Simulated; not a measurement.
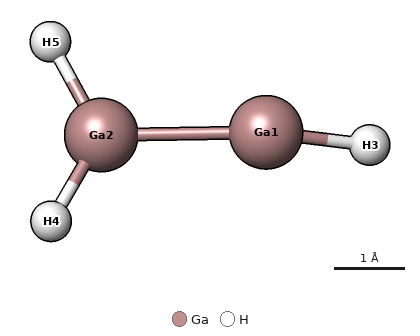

The structure as given in the input (ball-and-stick view, seen at a tilt; atoms are numbered from 1 in the order of the input). Sticks mark near contacts. Bond lengths as drawn: Ga–Ga 2.36 Å and Ga–H 1.56 to 1.57 Å.

**What a change does: single-point calculation on Ga2H3**

System: Ga2H3, multiplicity 2.
Method of the first run: UKS PBE-D4/def2-TZVPD.

The geometry comes from this level: r2SCAN-D4/def2-TZVP. Text and figures count atoms from 1; the logs count them from 0 in places.

Input, the first run:
```yaml
crystal:
  periodic: [false, false, false]
  atoms:
    - {symbol: Ga, position_ang: [0.788059, 0.898900, -0.753421]}
    - {symbol: Ga, position_ang: [-0.509775, -0.571085, 0.565181]}
    - {symbol: H, position_ang: [1.407937, 1.544500, -2.041858]}
    - {symbol: H, position_ang: [0.212702, -1.812081, 1.173212]}
    - {symbol: H, position_ang: [-1.898913, -0.060254, 1.056886]}
basis:
  gaussian: {orbitals: def2-TZVPD, initial_orbitals: start.molden}
magnetization: {spin_polarized: true, initial_magnetization: 1}
hamiltonian: {xc: pbe, dispersion: d4}
scf: {omitted_lower_state_checks: [starts]}
output: {orbitals: {seedname: orbitals}}
```

Launched with:
```bash
dft run in.yaml --threads 4 --pin off --events-out ev --progress --plain --max-ram 3916MiB
```

Hardware: 4 threads of Arm Neoverse V2, 23 GiB of memory available, shared host.

Output (the first run):
```
Functional definition: PBE
  parameter kappa = 0.804
  parameter beta = 0.06672455060314922
  exchange = pbe_x(kappa = kappa, mu = beta*pi^2/3)
  correlation = pbe_c(beta = beta)
these checks for a lower state are left out or cut short: starts
905 factors; their error is unknown
mean field evaluation 1: about -104787.3299 eV, gradient 9.1e0 eV
mean field evaluation 2: about -104787.4694 eV, gradient 2.0e-1 eV
mean field evaluation 4: about -104787.4290 eV, gradient 1.1e-3 eV
mean field -104787.42903877 eV, -3850.8669897043 hartree, gradient 1.5e-5 eV, S^2 0.752839; 0 other end points of the search recorded, 0 dependent functions left out
reference -104787.42908698 eV, -3850.8669914760 hartree; 33, 32 occupied and 102, 103 virtual orbitals, 905 factors
Total energy: -104787.51126019 eV, -3850.8700112857 hartree
Checks for a lower state left out: starts
```

For the second run the input was changed thus:
```diff
-magnetization: {spin_polarized: true, initial_magnetization: 1}
+total_charge: -1
+magnetization: {spin_polarized: true, initial_magnetization: 2}
```

What does this change do to the results?

The two differ by one electron: at this geometry, adding it changes the energy by −0.66 eV. The HOMO goes from −4.27 to 1.71 eV. The LUMO goes from −3.34 to 1.55 eV. Where the LUMO lies below the HOMO, the two belong to different spins, or the levels aren't filled from the bottom.

Output (the second run):
```
Functional definition: PBE
  parameter kappa = 0.804
  parameter beta = 0.06672455060314922
  exchange = pbe_x(kappa = kappa, mu = beta*pi^2/3)
  correlation = pbe_c(beta = beta)
these checks for a lower state are left out or cut short: starts
905 factors; their error is unknown
mean field evaluation 1: about -104787.9882 eV, gradient 7.7e0 eV
mean field evaluation 2: about -104788.1059 eV, gradient 1.5e-1 eV
mean field evaluation 4: about -104788.0648 eV, gradient 8.1e-4 eV
mean field -104788.06483555 eV, -3850.8903548050 hartree, gradient 9.4e-6 eV, S^2 2.004880; 0 other end points of the search recorded, 0 dependent functions left out
reference -104788.06488685 eV, -3850.8903566902 hartree; 34, 32 occupied and 101, 103 virtual orbitals, 905 factors
Total energy: -104788.17583910 eV, -3850.8944341102 hartree
Checks for a lower state left out: starts
```

The two runs side by side:

| quantity | the first run | the second run |
| --- | --- | --- |
| outcome | converged | converged |
| total energy (hartree) | −3850.870011 | −3850.894434 |
| HOMO (eV) | −4.27 | 1.71 |
| LUMO (eV) | −3.34 | 1.55 |
| ⟨S²⟩ | 0.753 | 2.005 |
| basis functions | 135 | 135 |
| wall time (shared host) | 1.4 s | 1.4 s |

For the second run: The highest filled orbital lies above zero: either the extra electron isn't bound at this level, or the self-interaction error of the functional lifts the level.
